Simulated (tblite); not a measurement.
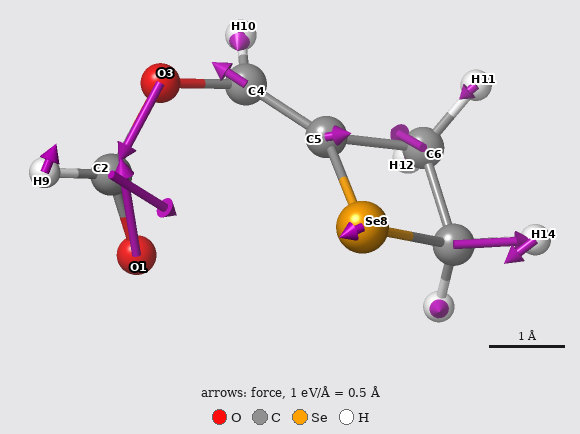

Starting geometry of C5H6O2Se with the computed forces as purple arrows. A ball-and-stick model, seen at a tilt.

Computed with tblite, GFN2-xTB geometry optimisation, gas phase. 

Is this structure relaxed? If not, where do the atoms go?

Answer. It isn't relaxed: the largest force vector, on an O atom, is 2.83 eV/Å. The final displacements have little in common with the starting forces (cosine between the two patterns 0.18). The largest move after the best rigid fit is that of the Se atom, 1.03 Å. By element the largest moves are Se 1.03 Å, O 0.84 Å, H 0.74 Å, C 0.36 Å. Among the contacts that change: O–Se 3.246 → 2.634 Å, C–O 1.405 → 1.311 Å, C–Se 1.936 → 1.992 Å, C–H 1.125 → 1.087 Å. Among the angles between lasting bonds that change: O–C–H 116.4° → 108.3°, O–C–C 123.5° → 130.2°, C–O–C 117.3° → 123.8°. Among other motions, torsion angles change about C–O by about 50°, C–C by about 25°, C–C by about 20°. The energy falls by 15.3 kcal/mol in 69 geometry steps. Cost: 0.73 s on 1 thread of Intel(R) Xeon(R) Processor (shared host).
